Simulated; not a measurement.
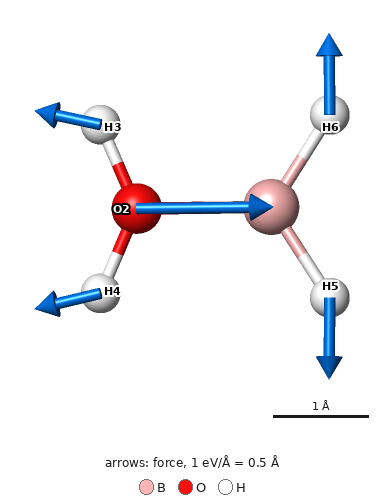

Starting geometry of BH₄O (charge +1) with the computed forces as blue arrows. The picture is a ball-and-stick view, seen at a tilt.

These are results of RKS PBE-D4/def2-SVP, not measurements.

The input:
```yaml
crystal:
  periodic: [false, false, false]
  atoms:
    - {symbol: B, position_ang: [0.045959, 0.678542, 0.167255]}
    - {symbol: O, position_ang: [-0.048578, -0.717248, -0.176795]}
    - {symbol: H, position_ang: [0.806420, -1.122510, -0.390433]}
    - {symbol: H, position_ang: [-0.954436, -1.062947, -0.148262]}
    - {symbol: H, position_ang: [-0.867747, 1.317848, 0.448202]}
    - {symbol: H, position_ang: [1.041890, 1.253248, 0.185538]}
basis:
  gaussian: {orbitals: def2-SVP}
total_charge: 1
hamiltonian: {xc: pbe, dispersion: d4}
relax: {f_tol: 0.03, max_steps: 250}
```

Run as
```bash
dft run in.yaml --threads 2 --pin off --events-out ev --progress --plain --max-ram 4352MiB
```

### Is this structure relaxed? If not, where do the atoms go?

It isn't relaxed: the largest force vector, on O2, is 2.94 eV/Å. The final displacements follow the starting forces only in part (cosine between the two patterns 0.74). The energy falls by 44.9 kJ/mol in 4 geometry steps. Largest force component: 2.8 eV/Å at the start, 0.015 eV/Å at the end. The largest moves after the best rigid fit, 0.14 Å, are those of H5 and H6. Largest moves by element: H 0.14 Å, B 0.11 Å, O 0.10 Å. Near-neighbour distances that change, for instance: B1–H5 1.150 → 1.200 Å, O2–H3 0.970 → 0.990 Å, B1–O2 1.441 → 1.449 Å. Bond angles that change, for instance: H3–O2–H4 132.9° → 113.4°, H5–B1–H6 114.0° → 132.9°, B1–O2–H3 113.5° → 123.3°.

Timing: the run behind this (6 atoms in its input) took 2.3 s of wall time on 2 threads of Arm Neoverse V2. The host was shared, so the time is rough. The program was a development build.
